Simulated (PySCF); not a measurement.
# C₅H₈FNO: a tour of settings, part 2 of 3

PySCF 2.14.0. Atoms count from 0.

**5. J couplings: PBE0/ANO-RCC-VDZP in tetrahydrofuran**

Job settings and geometry (Å):

```
{"job": {"kind": "j", "xc": "PBE0", "basis": "ANO-RCC-VDZP", "solvent": "tetrahydrofuran", "grid": 1}, "charge": 0, "multiplicity": 1}
O      2.805942    -1.311606     0.293397
C      2.618583    -0.165640    -0.018050
N      1.409235     0.422387    -0.147639
C      0.180020    -0.276160     0.091407
C     -0.865543    -0.314215    -1.044204
C     -1.959683     0.023788    -0.018408
C     -0.867838     0.411635     0.985457
F     -1.004739    -0.108250     2.244260
H      3.440635     0.540498    -0.237949
H      1.348734     1.388560    -0.428058
H      0.443803    -1.266984     0.466002
H     -0.965743    -1.260234    -1.568205
H     -0.707854     0.482906    -1.768188
H     -2.663783     0.806453    -0.287475
H     -2.504810    -0.853095     0.320910
H     -0.714557     1.488902     1.105332
```

Method: PBE0/ANO-RCC-VDZP indirect spin-spin coupling, non-relativistic, IEF-PCM tetrahydrofuran.

What it wrote:

```text
final grid: 61280 points
cycle   1  E = -424.6738012323  dE =  1.339e+00  |g| = 8.624e-01  |ddm| = 5.558e+00
cycle   2  E = -424.2837212127  dE =  3.901e-01  |g| = 1.648e+00  |ddm| = 2.108e+00
cycle   3  E = -424.8201489678  dE = -5.364e-01  |g| = 1.799e-01  |ddm| = 1.538e+00
cycle   4  E = -424.8260636733  dE = -5.915e-03  |g| = 7.185e-02  |ddm| = 2.172e-01
cycle   5  E = -424.8270134543  dE = -9.498e-04  |g| = 1.680e-02  |ddm| = 6.086e-02
cycle   6  E = -424.8270740861  dE = -6.063e-05  |g| = 4.413e-03  |ddm| = 1.750e-02
cycle   7  E = -424.8270781728  dE = -4.087e-06  |g| = 1.013e-03  |ddm| = 4.145e-03
cycle   8  E = -424.8270783983  dE = -2.254e-07  |g| = 3.387e-04  |ddm| = 1.184e-03
cycle   9  E = -424.8270784211  dE = -2.279e-08  |g| = 1.118e-04  |ddm| = 3.883e-04
cycle  10  E = -424.8270784236  dE = -2.514e-09  |g| = 2.519e-05  |ddm| = 1.111e-04
cycle  11  E = -424.8270784237  dE = -1.469e-10  |g| = 5.703e-06  |ddm| = 3.616e-05
converged SCF energy = -424.8270784237

Indirect spin-spin couplings (Hz)
  i      j    bonds     total        FC       PSO       DSO        SD
  0 O    1 C    1    -43.035   -55.963    13.018    -0.090         -
  0 O    2 N    2      0.908     3.048    -3.042    -0.018     0.920
  0 O    3 C    3     -0.061    -0.413     0.364    -0.012         -
  0 O    4 C    4     -0.469    -0.502     0.016     0.017         -
  0 O    6 C    4     -0.574    -0.655     0.065     0.017         -
  0 O    7 F    5     -0.712    -0.461    -0.414     0.029     0.133
  0 O    8 H    2    -11.800   -13.420     1.225     0.394         -
  0 O    9 H    3     -1.339    -3.112     1.327     0.446         -
  1 C    2 N    1    -45.973   -49.465     3.727    -0.124    -0.110
  1 C    3 C    2     -3.633    -3.451    -0.188     0.006         -
  1 C    4 C    3      0.918     0.976    -0.019    -0.039         -
  1 C    6 C    3      1.325     1.403    -0.047    -0.030         -
  1 C    7 F    4     -0.245    -0.022    -0.019    -0.111    -0.094
  1 C    8 H    1    169.008   168.311    -0.491     1.187         -
  1 C    9 H    2      9.581    10.945    -0.898    -0.466         -
  1 C   10 H    3      4.346     4.695    -0.525     0.176         -
  1 C   11 H    4     -0.175    -0.102     0.069    -0.142         -
  1 C   12 H    4     -0.327    -0.303     0.108    -0.131         -
  1 C   15 H    4     -0.341    -0.313     0.109    -0.137         -
  2 N    3 C    1    -26.469   -26.422     0.572    -0.132    -0.487
  2 N    4 C    2     -0.207    -0.293     0.100    -0.013    -0.000
  2 N    5 C    3     -2.467    -2.522     0.037     0.019    -0.001
  2 N    6 C    2     -0.103    -0.143     0.055    -0.025     0.010
  2 N    7 F    3     -0.101    -0.550     0.384     0.042     0.023
  2 N    8 H    2    -16.721   -17.211     0.433     0.074    -0.017
  2 N    9 H    1    -80.724   -78.167    -1.991    -0.457    -0.108
  2 N   10 H    2      1.063     1.177    -0.070    -0.038    -0.007
  2 N   11 H    3     -1.109    -1.136    -0.044     0.077    -0.005
  2 N   12 H    3     -3.454    -3.414     0.018    -0.092     0.034
  2 N   13 H    4     -0.905    -0.938    -0.061     0.092     0.002
  2 N   14 H    4      0.276     0.235    -0.081     0.135    -0.014
  2 N   15 H    3     -2.878    -2.815     0.010    -0.102     0.030
  3 C    4 C    1     74.169    73.497     0.392     0.279         -
  3 C    5 C    2      2.774     2.807    -0.117     0.084         -
  3 C    6 C    1     83.015    82.988    -0.310     0.337         -
  3 C    7 F    2     32.829    28.939     1.989     0.065     1.836
  3 C    8 H    3      5.528     5.737     0.247    -0.456         -
  3 C    9 H    2      4.144     4.262     0.173    -0.291         -
  3 C   10 H    1    128.919   127.512     0.027     1.379         -
  3 C   11 H    2     -2.587    -2.738     0.188    -0.037         -
  3 C   12 H    2     -6.743    -7.005     0.245     0.017         -
  3 C   13 H    3     12.999    13.182     0.194    -0.378         -
  3 C   14 H    3      0.579     0.612     0.055    -0.088         -
  3 C   15 H    2     -3.307    -3.369     0.032     0.030         -
  4 C    5 C    1     74.021    73.204     0.590     0.227         -
  4 C    6 C    2      5.944     5.920    -0.067     0.091         -
  4 C    7 F    3     17.862    20.374    -2.201    -0.296    -0.015
  4 C    8 H    4     -0.379    -0.318     0.201    -0.262         -
  4 C    9 H    3      0.802     0.734     0.074    -0.006         -
  4 C   10 H    2     -4.442    -4.621     0.204    -0.025         -
  4 C   11 H    1    116.391   114.834     0.670     0.887         -
  4 C   12 H    1    106.969   105.297     0.735     0.936         -
  4 C   13 H    2     -1.815    -1.959     0.345    -0.201         -
  4 C   14 H    2     -5.800    -6.018     0.343    -0.125         -
  4 C   15 H    3      0.225     0.274     0.143    -0.193         -
  5 C    6 C    1     80.957    80.825    -0.152     0.284         -
  5 C    7 F    2     31.326    27.763     1.634    -0.056     1.985
  5 C    8 H    5      0.507     0.557     0.233    -0.284         -
  5 C    9 H    4     -0.285    -0.245     0.107    -0.148         -
  5 C   10 H    3      0.395     0.446     0.085    -0.136         -
  5 C   11 H    2     -2.625    -2.766     0.330    -0.189         -
  5 C   12 H    2     -5.273    -5.479     0.328    -0.122         -
  5 C   13 H    1    113.415   111.791     0.739     0.886         -
  5 C   14 H    1    105.004   103.334     0.722     0.948         -
  5 C   15 H    2     -1.208    -1.233     0.131    -0.106         -
  6 C    7 F    1   -130.858  -163.445    14.686     0.954    16.947
  6 C    8 H    4     -0.366    -0.304     0.159    -0.221         -
  6 C    9 H    3      1.589     1.468    -0.032     0.153         -
  6 C   10 H    2     -7.233    -7.434     0.092     0.109         -
  6 C   11 H    3     14.202    14.386     0.181    -0.365         -
  6 C   12 H    3      0.512     0.481     0.105    -0.074         -
  6 C   13 H    2     -2.335    -2.396     0.108    -0.047         -
  6 C   14 H    2     -8.351    -8.583     0.215     0.018         -
  6 C   15 H    1    137.581   136.718    -0.459     1.322         -
  7 F    8 H    5      0.227     0.332     0.755    -0.837    -0.023
  7 F    9 H    4      0.337     0.138     1.143    -0.980     0.036
  7 F   10 H    3     30.278    28.934     1.344     0.627    -0.627
  7 F   11 H    4      4.445     5.357     0.533    -1.187    -0.259
  7 F   12 H    4      0.186     1.593     0.184    -1.634     0.043
  7 F   13 H    3     11.299    10.753     1.869    -1.270    -0.052
  7 F   14 H    3     33.660    32.511     1.493     0.336    -0.681
  7 F   15 H    2     74.193    69.875     8.421    -0.816    -3.286
  8 H    9 H    3      0.495     0.505    -0.072     0.062         -
  8 H   10 H    4     -1.315    -0.687     1.266    -1.895         -
  8 H   12 H    5      0.426     0.548     0.487    -0.609         -
  8 H   13 H    6      0.161     0.375     0.730    -0.945         -
  8 H   14 H    6     -0.348    -0.071     0.877    -1.154         -
  8 H   15 H    5      0.337     0.433     0.452    -0.549         -
  9 H   10 H    3     10.398    11.236     2.590    -3.428         -
  9 H   11 H    4     -0.418    -0.046     1.106    -1.478         -
  9 H   12 H    4      0.314    -0.138    -1.012     1.464         -
  9 H   13 H    5     -0.252    -0.177     0.275    -0.350         -
  9 H   14 H    5     -0.165     0.220     1.148    -1.533         -
  9 H   15 H    4      0.397    -0.177    -1.231     1.806         -
 10 H   11 H    3     10.892    10.613    -0.197     0.476         -
 10 H   12 H    3      7.898     8.497     1.676    -2.275         -
 10 H   13 H    4     -2.319    -1.739     1.530    -2.110         -
 10 H   14 H    4      0.512     0.419    -0.079     0.172         -
 10 H   15 H    3      4.811     5.441     1.622    -2.251         -
 11 H   12 H    2    -19.188   -18.871     1.941    -2.258         -
 11 H   13 H    3      3.218     3.698     1.393    -1.873         -
 11 H   14 H    3     12.020    11.844     0.065     0.111         -
 11 H   15 H    4     -1.863    -1.260     1.589    -2.192         -
 12 H   13 H    3     10.656    10.493     0.080     0.082         -
 12 H   14 H    3      9.289     9.936     1.824    -2.471         -
 12 H   15 H    4      0.407     0.364     0.112    -0.068         -
 13 H   14 H    2    -20.225   -19.909     1.988    -2.303         -
 13 H   15 H    3      8.467     8.273    -0.025     0.218         -
 14 H   15 H    3      5.770     6.454     1.767    -2.451         -
```

Run time: 30 s. Hardware: 1 thread of Intel Xeon Platinum 8375C at 2.90GHz, shared host; peak memory 1 GiB.

The basis is not made for couplings: without tight functions at the nuclei these values are rough.

Couplings of 1 Hz or more over one to four bonds, nine at most for each number (isotopes 13C, 19F, 1H, 15N, 17O):

```tsv
pair	bonds	J (Hz)	Fermi contact (Hz)	dihedral (°)
C1–H8	1	169.0	168.3	–
C6–H15	1	137.6	136.7	–
C6–F7	1	-130.9	-163.4	–
C3–H10	1	128.9	127.5	–
C4–H11	1	116.4	114.8	–
C5–H13	1	113.4	111.8	–
C4–H12	1	107.0	105.3	–
C5–H14	1	105.0	103.3	–
C3–C6	1	83.0	83.0	–
F7–H15	2	74.2	69.9	–
C3–F7	2	32.8	28.9	–
C5–F7	2	31.3	27.8	–
H13–H14	2	-20.2	-19.9	–
H11–H12	2	-19.2	-18.9	–
N2–H8	2	-16.7	-17.2	–
O0–H8	2	-11.8	-13.4	–
C1–H9	2	9.6	10.9	–
C6–H14	2	-8.4	-8.6	–
F7–H14	3	33.7	32.5	-18
F7–H10	3	30.3	28.9	18
C4–F7	3	17.9	20.4	–
C6–H11	3	14.2	14.4	–
C3–H13	3	13.0	13.2	–
H11–H14	3	12.0	11.8	20
F7–H13	3	11.3	10.8	108
H10–H11	3	10.9	10.6	-20
H12–H13	3	10.7	10.5	20
F7–H11	4	4.4	5.4	–
H10–H13	4	-2.3	-1.7	–
H11–H15	4	-1.9	-1.3	–
H8–H10	4	-1.3	-0.7	–
```

The spin-dipole term was solved for some atoms only; pairs without it lack that part.

The response was solved for the nuclei of C, F, H, N alone, so couplings that need other nuclei can be missing.

Quadrupole couplings from the field gradients of the same density:

```tsv
atom	isotope	eQq/h (MHz)	η
O0	17O	8.962	0.14
N2	14N	-4.018	0.07
```

Shifts (PBE0/pcSseg-1, scaled to CDCl3 for protons on carbon, raw for the others) and these couplings together give the proton spectrum at 400 MHz below.

¹H NMR δ 7.74 (m, 1H), 5.07 (m, 1H), 4.68 (br, 1H), 4.65 (m, 1H), 2.39 (m, 1H), 2.17 (m, 1H), 1.99 (m, 1H), 1.21 (m, 1H).

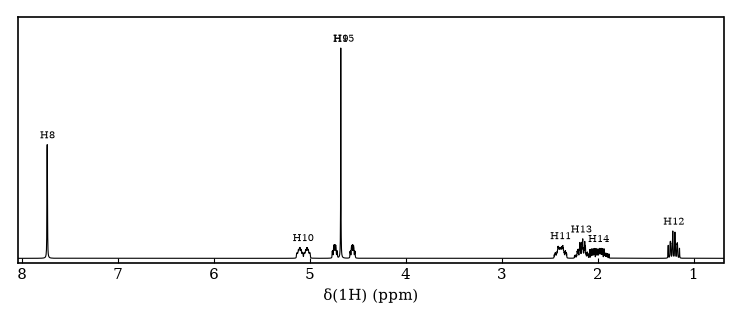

Simulated proton spectrum at 400 MHz, by exact diagonalisation of each spin system; lines 1.2 Hz wide, exchangeable protons uncoupled.

(Part 2 of 3 ends here.)
